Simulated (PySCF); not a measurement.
# Atomic calculation, with input and output: Br⁺

- system: Br⁺, configuration 1s2 2s2 2p6 3s2 3p6 3d10 4s2 4p3 5s1, multiplicity 3.
- method: unrestricted LC-wPBE, aug-cc-pwCVTZ-PP with ECP10, scalar-relativistic core potential (PySCF)

Input file:
```python
from pyscf import gto, scf, dft, mp, cc
mol = gto.M(atom="Br 0 0 0", charge=1, spin=2, symmetry="D2h",
            basis="aug-cc-pwCVTZ-PP",
            ecp="aug-cc-pwCVTZ-PP")
mf = dft.UKS(mol, xc="LC_WPBE")
mf.irrep_nelec = {'Ag': (4, 5), 'B1g': (1, 1), 'B2g': (1, 1), 'B3g': (1, 1), 'B1u': (2, 1), 'B2u': (2, 1), 'B3u': (2, 1)}
mf.kernel()
```

The script is an equivalent of what the driver set up; the driver started from orbitals of its own, so the log can be shorter than this script's would be, and it computed the properties (radii, ⟨L²⟩, response) afterwards. It held the occupations shell by shell, which the script's counts by irreducible representation don't always enforce.

Hardware: 1 CPU thread, shared host.

Log (extracts):
```
damping factor = 0
level_shift factor = 0
DIIS = <class 'pyscf.scf.diis.CDIIS'>
diis_start_cycle = 1
diis_space = 10
diis_damp = 0
SCF conv_tol = 1e-09
SCF conv_tol_grad = None
number electrons alpha = 13  beta = 11
XC functionals = LC_WPBE
    O. A. Vydrov and G. E. Scuseria.,  J. Chem. Phys. 125, 234109 (2006)
cycle= 1 E= -416.002373733665  delta_E= -0.0246  |g|= 0.041  |ddm|= 0.549
cycle= 2 E= -416.002543773243  delta_E= -0.00017  |g|= 0.0172  |ddm|= 0.155
cycle= 3 E= -416.002569964443  delta_E= -2.62e-05  |g|= 0.00584  |ddm|= 0.0444
cycle= 4 E= -416.002576945997  delta_E= -6.98e-06  |g|= 0.000926  |ddm|= 0.0294
cycle= 5 E= -416.002578534799  delta_E= -1.59e-06  |g|= 0.000191  |ddm|= 0.0252
cycle= 6 E= -416.002578602531  delta_E= -6.77e-08  |g|= 7.27e-06  |ddm|= 0.00632
cycle= 7 E= -416.00257860262  delta_E= -8.91e-11  |g|= 5.56e-07  |ddm|= 0.000218
converged SCF energy = -416.00257860262  <S^2> = 3.0007368  2S+1 = 3.60596
```

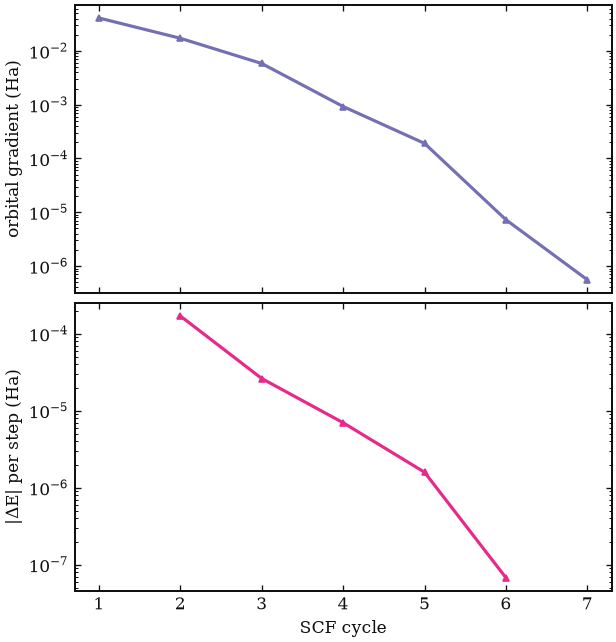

Convergence: orbital gradient and change of the energy from step to step (the smallest changes aren't drawn) against the SCF cycle. The residual falls at every step. It goes from 0.041 to 5.6×10⁻⁷ in 7 steps.

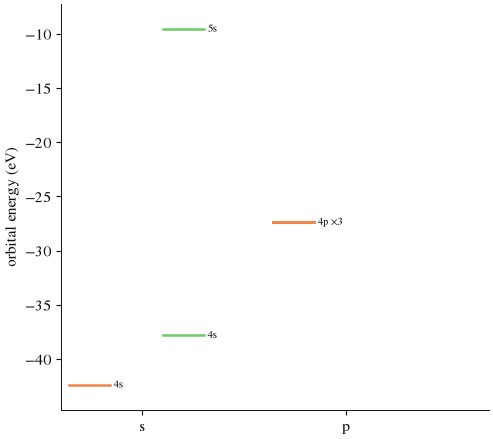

Orbital energies of the mean field, from the top down to −42.4 eV, by angular momentum, α spin at the left of each column and β at the right; ×n counts the orbitals under one label. Empty levels that the record names by l alone aren't drawn. The highest filled orbital is 5s β at −9.57 eV, the lowest empty one p β at −15.7 eV.

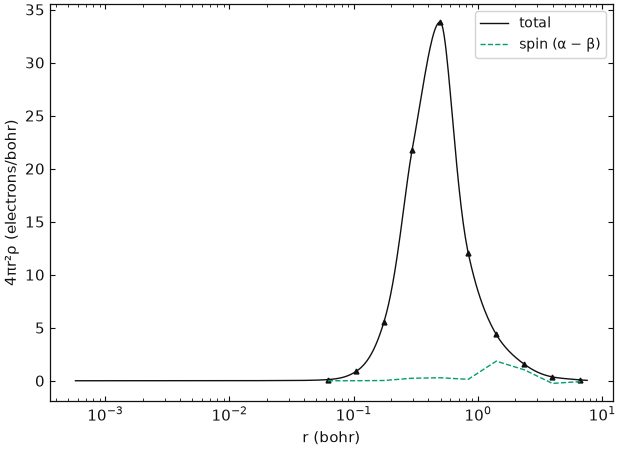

Spherically averaged radial density 4πr²ρ of the mean field (valence electrons alone, under a core potential) and its spin part; markers are the stored points, which are sparse, and the line is a monotone interpolation between them. The largest stored value is 33.8 electrons/bohr at r = 0.50 bohr. Root-mean-square radii of the shells: 3s 0.596, 3p 0.615, 3d 0.645, 4s 1.71, 4p 1.99, 5s 4.73 bohr.

Summary:

| quantity | value |
| --- | --- |
| outcome | converged |
| total energy (valence electrons, under a core potential) | −416.002579 hartree |
| ⟨S²⟩ | 3.001 |
| SCF iterations | 7 |
| CPU time | 3.9 s (integrals apart) |

Notes:

The driver held the occupations shell by shell, and empty p levels lie below the filled 5s. This is not the ground configuration of the species. ⟨S²⟩ is 3.00 where a pure state of this multiplicity has 2.00, so the determinant is spin-contaminated.
